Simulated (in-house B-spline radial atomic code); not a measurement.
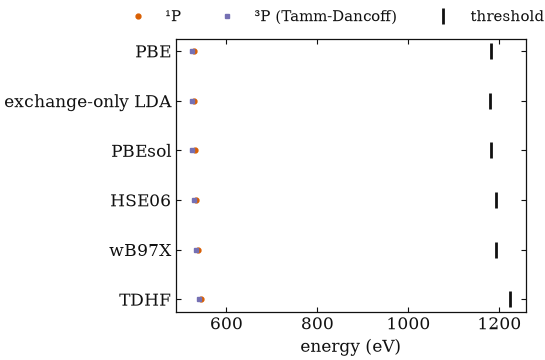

The closed-shell system Sb²³⁺, [Ar] 3d10. All runs are linear response, scalar-relativistic (spin-free X2C), without spin-orbit coupling, computed with an in-house B-spline radial code. The plot shows the lowest ¹P (full response) and ³P (Tamm-Dancoff) excitations, 3d→4p, by HSE06, PBE, PBEsol, TDHF, exchange-only LDA and wB97X, with each method's ionisation threshold.

> How far do the methods spread?

The ¹P energy runs from 529.0 eV (PBE) to 544.9 eV (TDHF), the ³P energy from 524.0 eV (PBE) to 539.2 eV (TDHF). The gap between the two (full singlet less Tamm-Dancoff triplet) is smallest for wB97X (4.82 eV) and largest for TDHF (5.72 eV). The thresholds spread from 1179 eV to 1223 eV.

Timing: 6 timed runs behind this needed 1.1 to 2.3 s of wall time each (median 1.5 s), on one thread of Arm Neoverse N1. The hosts were shared with other jobs.
